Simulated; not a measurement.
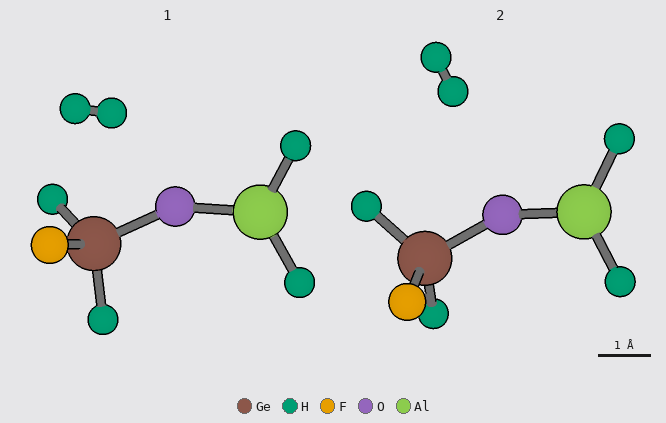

Two geometries of AlGeH₆OF, drawn at one scale. One is the start of a relaxation, the other its converged end. A ball-and-stick model, seen at a tilt.

Method: RKS BHLYP-D4/def2-SVP. Settings: no spin polarisation; force threshold 0.03 eV/Å; at most 50 steps.

**Which geometry has the lower energy?**

Structure 2 is the relaxed one. The run was meant to prepare an end point of a later path (reaction) calculation, from a guessed geometry; whether the relaxed structure still is that end point isn't judged here. After 26 accepted moves (29 points after the start) the energy has fallen by 3.86 kcal/mol. Largest force component: 1.2 eV/Å at the start, 0.013 eV/Å at the end. The line search rejected the trial steps at points 4, 7, 13 of the run, counted from 0. The forces were under the threshold at step 22 (counted from 0), but the run went on from there. The largest move after the best rigid fit is that of the F atom, 1.19 Å. Largest moves by element: F 1.19 Å, H 1.13 Å, Ge 0.29 Å, O 0.22 Å, Al 0.21 Å. Near-neighbour distances that change, for instance: H–H 0.714 → 0.754 Å, Ge–O 1.754 → 1.735 Å. Among other motions, groups turn about Ge–O by about 50°.

Limits of the set-up: the start holds two separate molecules, 2.2 Å apart at their closest, whose relative position is a soft coordinate.

Run time: the BHLYP-D4/def2-SVP relaxation behind this (10 atoms in its input) took 54 s of wall time on 2 threads of Intel Xeon 6975P-C (Granite Rapids), with a peak memory of 0.27 GiB. Command: `dft run input.yaml --threads 2 --pin off --max-ram 3072MiB --backend cpu --events-out ev --progress --plain --runs-dir out`. The host was shared, so the time is rough. The program was a development build.
